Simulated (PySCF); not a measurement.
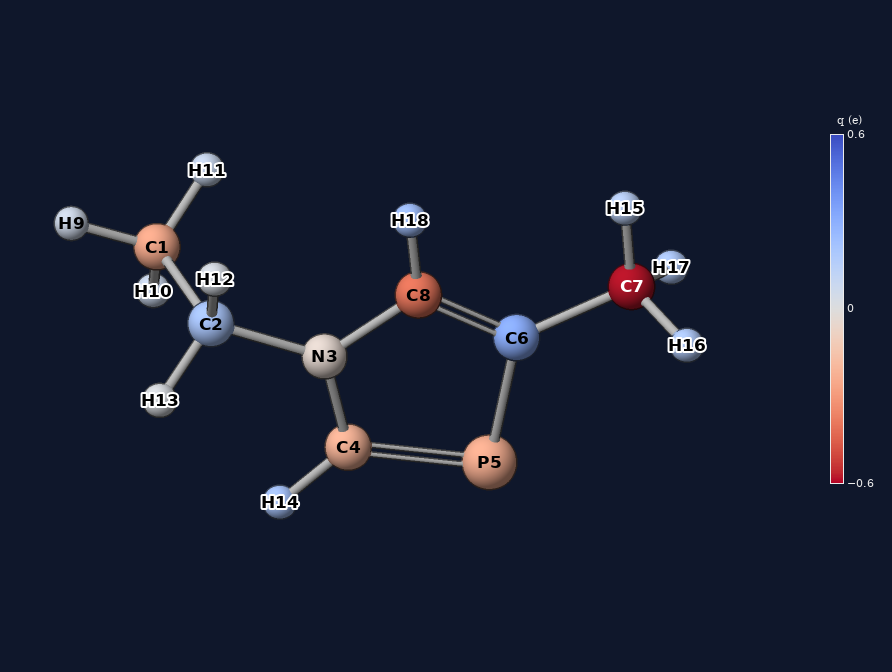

Atoms are coloured by their ESP-fitted charges. The computed structure is the end point of a GFN2-xTB optimisation. No frequency run is at hand to confirm it as a minimum. Method: PBE0/pcSseg-1, gas phase (PySCF 2.14.0).

Give the ESP-fitted charges atom by atom.

```
atom  value (e)
  C1      −0.24
  C2       0.20
  N3      −0.04
  C4      −0.21
  P5      −0.23
  C6       0.30
  C7      −0.58
  C8      −0.39
  H9       0.06
 H10       0.08
 H11       0.08
 H12       0.03
 H13       0.02
 H14       0.20
 H15       0.14
 H16       0.17
 H17       0.18
 H18       0.23
```

The geometry is semi-empirical. Around P such bond lengths and angles can be off by a tenth of an ångström or more and by several degrees, and values that hang on the shape move with them.

Timing: the PBE0/pcSseg-1 NMR shielding run behind this (18 atoms in its input) took 89 s on one thread (processor not recorded).
